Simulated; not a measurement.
**Si: band-structure calculation**

- system: Si (Imma, 2 atoms in the cell)
- method: DFT PBE, scalar-relativistic, plane waves, PAW, no spin polarisation

The structure was made by a generator, so it may or may not be a known phase.

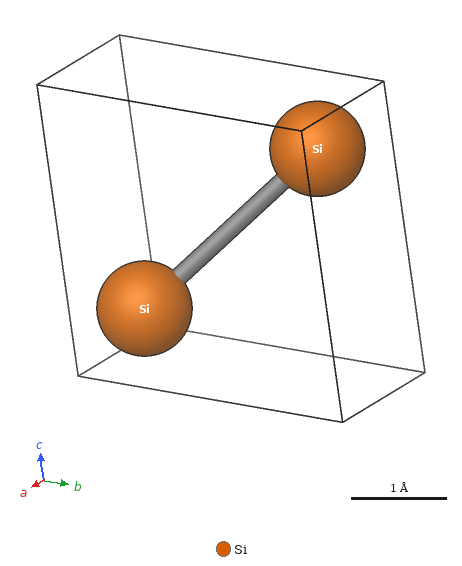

Fig. 1: The structure (ball-and-stick view of the reduced cell, seen slightly off an axis). An atom can appear more than once, as a periodic image.

Input file:
```yaml
crystal:
  lattice:
    - [-2.4042006251, 2.4108890131, 1.3243819823]
    - [2.4042006251, -2.4108890131, 1.3243819823]
    - [2.4042006251, 2.4108890131, -1.3243819823]
  atoms:
    - { symbol: Si, position: [0.1274656965, 0.8774656965, 0.25] }
    - { symbol: Si, position: [0.8725343035, 0.1225343035, 0.75] }
basis:
  ecutwfc: 420
kpoints:
  mp_grid: { grid: [24, 24, 24] }
  band_path:
    path:
      - [[0.0, 0.0, 0.0], [0.5, -0.5, 0.5], [0.4986148, -0.4986148, 0.5013852]]
      - [[-0.4986148, 0.4986148, 0.4986148], [0.0, 0.0, 0.0], [0.32544181, 0.32544181, -0.32544181]]
      - [[0.67455819, -0.32544181, 0.32544181], [0.5, -0.5, 0.5]]
      - [[0.0, 0.0, 0.0], [0.0, 0.5, 0.0], [0.25, 0.25, 0.25], [0.5, 0.0, 0.0], [0.0, 0.0, 0.0], [0.0, 0.0, 0.5], [0.25, 0.25, 0.25]]
    npoints: 14
hamiltonian:
  xc: pbe
scf:
  occupations: { method: gaussian, width: 0.1 }
  n_extra_bands: 6
output:
  forces: true
  stress: true
  eigenvalues: true
  populations: true
  dos: { projected: true, de: 0.02, nscf_kmesh: { grid: [29, 29, 29] } }
  bader: true
  write_density: true
  write_potential: true
  elf: true
  volumetric_format: npy
```

Run on 1 thread of Intel Xeon @ 2.50GHz (Skylake/Cascade Lake), 189 GiB of memory available, shared host.

Launched with:
```bash
dft run input.yaml --threads 1 --pin off --max-ram 2560MiB --backend cpu --events-out ev --progress --plain --runs-dir out
```

The program's output:
```
scf.n_extra_bands = 6 over 4 filled bands (N_el = 8.0): the run solves 10 bands
Engine: dft, x86_64-unknown-linux-gnu
Pseudopotentials: kind: paw
Pseudopotential: Si, paw, valence charge 4, recommended cutoff 420 eV (normal), Si.paw
Functional definition: PBE
  parameter kappa = 0.804
  parameter beta = 0.06672455060314922
  exchange = pbe_x(kappa = kappa, mu = beta*pi^2/3)
  correlation = pbe_c(beta = beta)
Crystal: 2 atoms, lattice volume = 30.706 Å³
Basis set: ecut = 420 eV, 601 PW (Γ), exchange–correlation on 50×50×50 points (8 copies of the dense FFT grid, shifted against one another)
Bands: 10, of which v1, the nominal top of the filled ones, is band 4 counted from 1 (3 counted from 0)
Symmetry: 8 space group operations
Space group: Imma (ITA 74), of the structure as read, at distance tolerance 3.1e-5 Å
k-points: 1963 of 13824
Non-local potential: Si, projectors of the file, l = 0: 2, l = 1: 2, l = 2: 2
PAW form: soft (Blöchl's): semilocal exchange-correlation on the pseudo side does not see the compensation charge
PAW one-centre angular grid: Si, 110 points (default); XC on 64 Gauss nodes
Initial density: superposition of atomic densities (neutral atoms: chi_scale 0, normalization atom), corrected by the library's trained network
Initial wavefunctions: pseudopotential atomic-orbital guess
Functional: x = pbe(κ = 0.804, μ = 0.2195149727645171), c = pbe(β = 0.06672455060314922)
SCF iter   1: F=—  HF=-1271.044453 eV  |F-HF|=—  |Δ(HF+E_count)|=         —  Δρ=1.57e-3  dr2=2.92e-4  ethr=1.77e-3  ⟨swp⟩=5.3  Hψ=144500  notcnv=0  defer=58
preconditioner: auto → none  [metal: Δε(μ)=0.001 eV  Ē_g=11.805 eV  σ=0.100 eV  W_gap=0.00  n_scr=4 (ndim 8)  ℏωp=19.0 eV  f_vac=0.000  D(μ)=0.75/eV (n_scr^D=4)  sad-step TF]
SCF iter   2: F=—  HF=-1271.044560 eV  |F-HF|=—  |Δ(HF+E_count)|=   1.07e-4  Δρ=9.20e-4  dr2=1.01e-4  ethr=3.65e-6  ⟨swp⟩=2.1  Hψ=39190  notcnv=0  defer=112
SCF iter   3: F=—  HF=-1271.044655 eV  |F-HF|=—  |Δ(HF+E_count)|=   9.43e-5  Δρ=6.96e-5  dr2=1.45e-6  ethr=1.26e-6  ⟨swp⟩=2.0  Hψ=24954  notcnv=0  defer=112
SCF iter   4: F=—  HF=-1271.044655 eV  |F-HF|=—  |Δ(HF+E_count)|=   9.45e-8  Δρ=2.64e-5  dr2=1.92e-7  ethr=1.82e-8  ⟨swp⟩=1.0  Hψ=17080  notcnv=0  defer=112
iter 5 did not close the SCF: its close was put off for the readings that it lacked (scf_convergence_deferred on its scf_iter line)
SCF iter   5: F=-1271.044655 eV  HF=-1271.044655 eV  |F-HF|=1.60e-9  |Δ(HF+E_count)|=   7.78e-9  Δρ=3.10e-6  dr2=3.22e-9  ethr=2.40e-9  ⟨swp⟩=2.0  Hψ=24963  notcnv=0  defer=112
SCF iter   6: F=-1271.044655 eV  HF=-1271.044655 eV  |F-HF|=8.14e-11  |Δ(HF+E_count)|=   1.23e-9  Δρ=7.46e-7  dr2=1.82e-10  ethr=4.02e-11  ⟨swp⟩=6.9  Hψ=108098  notcnv=0
SCF 1 converged in 6 iterations: F = -1271.044655 eV  dr2 = 1.82e-10
  greatest PAW one-centre occupation: 0.653 electrons in one spin orbital (limit 2), on the Si atom at site 1 (counted from 0), in its partial waves of l = 0
```

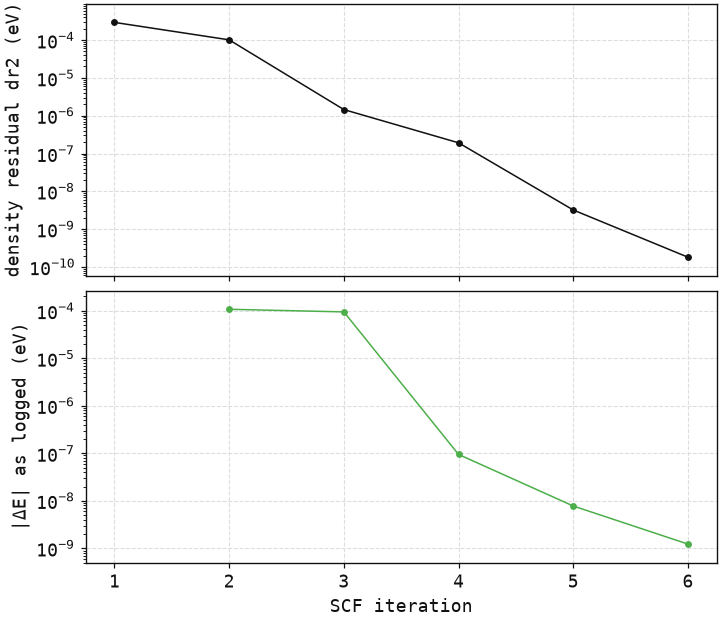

Fig. 2: Convergence of the self-consistent field: density residual dr2 and size of the energy change against the SCF iteration. The residual falls at every step.

```
NSCF: frozen V_eff on 158 k-points
NSCF: frozen V_eff on 3375 k-points
SCF converged after 6 iterations
Free energy (F): -1271.044655 eV
Harris-Foulkes:  -1271.044655 eV  (|F-HF|=8.14e-11)
Internal energy: -1271.040891 eV  (E = F + TS)
E sigma→0 (E₀):  -1271.042773 eV
Entropy (-TS):   -0.003764 eV (-1.882 meV/atom)
Fermi energy:    9.578517 eV
--- Per-component energies (eV) ---
  E_band       = 33.365645
  E_kinetic    = 81.589237
  E_local      = -4.787505  (includes V_loc(G=0)·N_el)
  E_nonlocal   = 50.968820
  E_hartree    = 2.427050
  E_xc         = -111.453771
  E_vxc        = -94.966311  (∫ρ·V_xc dr)
  E_paw        = -1024.832514  (= ΣΔE_a)
  E_vpaw       = -4.292742  (= ΣTr[D̂ρ^β])
  E_aug_tail   = 0.000014  (compensation charges beyond the density's cutoff)
  E_ewald      = -264.952221
  E_smearing   = -0.003764  (= −TS)
  E_closure    = 0.000000  (closes the sum)
  Σ components = -1271.044655   (vs F -1271.044655, Δ=0.00e0)
--- Forces (eV/Å), atoms counted from 1 ---
  atom   1  Si    -0.00000000    -0.00000000    -0.00131365
  atom   2  Si     0.00000000     0.00000000     0.00131365
  max |Σ_I F_I| component: 0.00e0 eV/Å
--- Stress (GPa, compression-positive) ---
        0.026449       0.000000       0.000000
        0.000000      -0.028399      -0.000000
        0.000000      -0.000000      -0.002578
  P = ⅓ Tr σ = -0.0015 GPa (-0.015 kbar)
--- Band table (eV; the first three rows and the last of 1963) ---
  k-point 0: bands = ["-4.0900", "7.0770", "7.1051", "7.4716", "11.1844", "17.1309", "18.3325", "18.4106", "18.8567", "19.6993"]
  k-point 1: bands = ["-4.0685", "6.5206", "7.1109", "7.9545", "11.3267", "16.7732", "18.2042", "18.6618", "18.8314", "19.7463"]
  k-point 2: bands = ["-4.0040", "5.7545", "7.1694", "8.4659", "11.7460", "16.1107", "17.7972", "18.7600", "19.0222", "19.8209"]
  k-point 1962: bands = ["1.2680", "1.3196", "2.8599", "2.8719", "15.4196", "15.4635", "22.3263", "22.3617", "23.2743", "23.3205"]
--- Löwdin populations: 2 sites ---
  site symbol       q [e]
     0     Si      3.9411
     1     Si      3.9411
  spilling = 0.014718 (of n_electrons = 8.000000)
--- Bader charges: 2 sites ---
  site symbol  charge [e]  shift [e]
     0     Si      0.0000     0.0000
     1     Si      0.0000     0.0000
  estimated error of the sums over rays = 1.8e-4 e
```

File bader_charges.tsv:
```
# site	symbol	x_ang	y_ang	z_ang	partial_charge_e	electrons	volume_ang3	relative_density_drop	shared_charge_e	partial_wave_shift_e
# quadrature_error_electrons = 1.8e-4
0	Si	2.4042	-1.2054	0.9998	0.00000	14.00000	15.35	-	0.00000	0.00000
1	Si	0.0000	3.6163	0.3246	0.00000	14.00000	15.35	-	0.00000	0.00000
```

File populations.tsv:
```
# site	symbol	l	j	q
# orbitals = lowdin
# n_electrons = 8.000000
# spilling = 0.014718
0	Si	0_3S	-	1.325716
0	Si	1_3P	-	2.615414
1	Si	0_3S	-	1.325716
1	Si	1_3P	-	2.615414
```

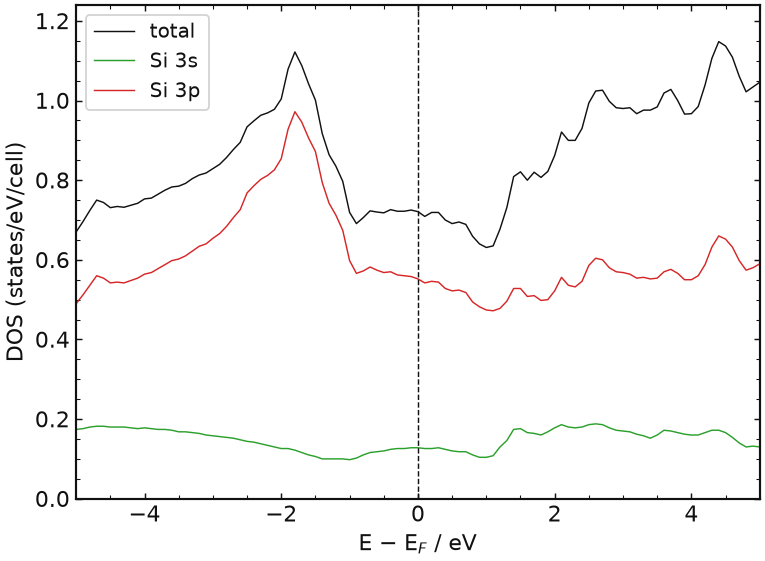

Fig. 3: Density of states (projected on Löwdin-orthogonalised atomic shells), with energies from the Fermi level. There are states at the Fermi level: a metal at this level of theory.

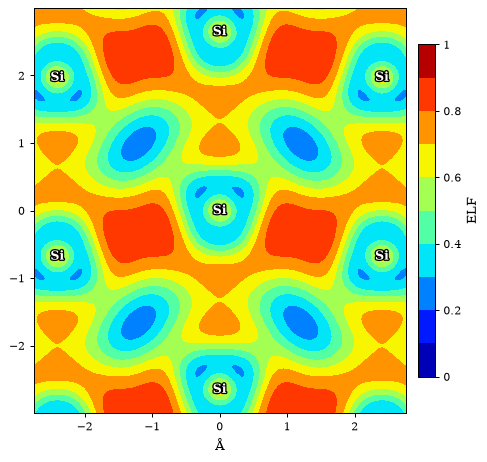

Fig. 4: Electron localisation function on the (010) plane of the conventional cell. Atoms in the plane: Si. Core electrons are frozen (PAW), so the fields are smoothed inside the atomic spheres.

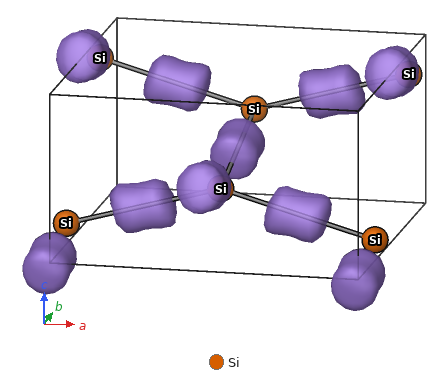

Fig. 5: Isosurface of the ELF at 0.8 (purple), seen slightly off an axis. Core shells and regions of very low density are left out. Sticks mark near contacts. The outline is the cell set on symmetry axes. The ELF exceeds this value in eight regions between bonded Si–Si atoms (shared pairs), counted in one cell of 4 atoms.  Values along the shortest contacts: Si–Si (2.50 Å): the ELF peaks at about 0.85 between the atoms, as expected for localised, shared-pair bonding.

Results in brief:

```csv
quantity,value
outcome,converged
space group (tolerance 0.01 Å),Imma (74)
electrons treated,8
free energy,−1271.0447 eV
Fermi energy,9.579 eV
gap on the k-point mesh,none (metallic)
pressure,0.00 GPa
largest force (length of the vector),0.001 eV/Å
wall time,3.1 min
peak memory,1.1 GiB
```
